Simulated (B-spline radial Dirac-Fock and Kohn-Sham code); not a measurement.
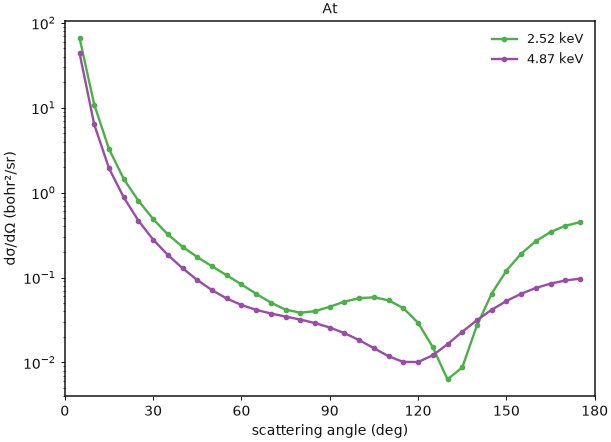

Differential cross section for elastic electron scattering against angle at 2.52 keV and 4.87 keV, computed at the marked angles. Species: neutral At. Level of theory: Dirac partial waves in the static Dirac–Fock field with Furness–McCarthy exchange, no polarisation or absorption; calculated with a B-spline radial atomic code.

At 2.52 keV the cross section is 66.8 bohr²/sr at 5°, 0.045 at 90° and 0.45 at 175°, with minima near 80° and 130°; the integral is 7.52 bohr². At 4.87 keV the cross section is 44.3 bohr²/sr at 5°, 0.026 at 90° and 0.097 at 175°, with a minimum near 120°; the integral is 5.35 bohr².
